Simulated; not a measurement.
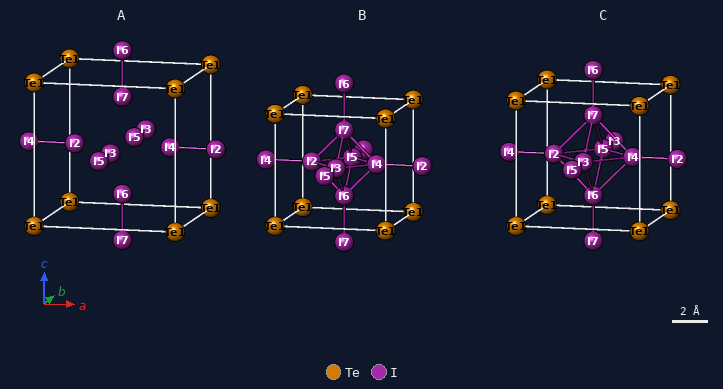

3 geometries from one relaxation of solid TeI₆ (a generated structure, set up in Pm-3m) (coarse preliminary run), in shuffled order. A ball-and-stick model of the cell of the calculation, seen slightly off an axis.

These are results of DFT PBE, scalar-relativistic, plane waves, PAW, not measurements. Settings: plane-wave cutoff 420 eV; k-point mesh 4 × 4 × 4; occupations gaussian; smearing width 0.1 eV; no spin polarisation; cell and atoms relaxed; force threshold 0.04 eV/Å; at most 70 steps.

Order the frames from highest to lowest energy.

Answer. B, C, A. They are steps 0, 3, 13, at +12.711 eV per cell of the calculation, +1.627 eV per cell of the calculation relative to the last. Over 11 accepted moves (13 points after the start) the energy falls by 12.711 eV per cell of the calculation. Largest force component: 7.7 eV/Å at the start, 0.0035 eV/Å at the end. The pressure goes from 23.49 to 0.05 GPa. At 2 points the geometry stayed and the basis and grid were re-selected for the new cell (energy shift of 0.394 eV per cell of the calculation at most each time). The largest moves relative to the cell, 0.38 Å, are those of I2, I3, I4, I5, I6 and I7. I2 goes along −a. Te stays in place. Cell: a = b = c 6.594 → 8.428 Å (+27.8 %). Volume +108.7 %. Among the contacts that change: I2–I3 2.732 → 4.033 Å, I2–I4 2.730 → 2.725 Å. Bonds break: I2–I3 (2.73 → 4.03 Å), I2–I5 (2.73 → 4.03 Å), I2–I6 (2.73 → 4.03 Å), I2–I7 (2.73 → 4.03 Å). The space group stays Pm-3m (No. 221).

Run time: the PBE cell relaxation behind this (7 atoms in its input) needed 4.4 min of wall time on one thread of Arm Neoverse V2, with a peak memory of 0.93 GiB. The command was `dft run input.yaml --threads 1 --pin off --max-ram 2048MiB --backend cpu --events-out ev --progress --plain --runs-dir out`. The host was shared with other jobs. The program was a development build.
